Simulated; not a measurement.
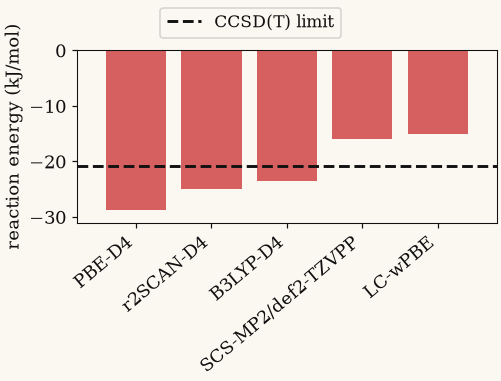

Electronic reaction energy of CH₃FOSn (C[O][Sn][F]) [singlet] + CH₄S (CS) → CH₃FSSn (C[S][Sn][F]) [singlet] + CH₄O (CO) (SMILES in brackets) at several levels (functionals in def2-TZVPP unless a basis is named), isolated molecules at PBE0-D4 triple-zeta geometries, minima by their frequencies, no zero-point or thermal terms. The line is frozen-core CCSD(T) at the basis limit (MP2 extrapolated from triple and quadruple zeta, plus CCSD(T) less MP2 in a smaller set). No dispersion term is added to LC-wPBE. The distance of SCS-MP2/def2-TZVPP to the limit includes basis error. Core potentials past Kr.

**What do zero-point energy and temperature add?**

Zero-point change 7.9 kJ/mol; at 298.15 K and 1 bar the CCSD(T) limit plus thermal terms gives an enthalpy of reaction of −12.7 and a free energy of −11.7 kJ/mol (harmonic PBE0-D4 modes, ideal gas).

**Which level comes closest to the line (CCSD(T) limit), and which misses most?**

Closest B3LYP-D4 (−23.6 kJ/mol), against −20.9 kJ/mol; farthest PBE-D4 (−28.8 kJ/mol).

Known limits of this run: outer-core shells are correlated without core-valence functions, which makes the correlated values less sure; spin-orbit coupling is left out, and with Sn it can shift these values; one conformer of each flexible molecule.
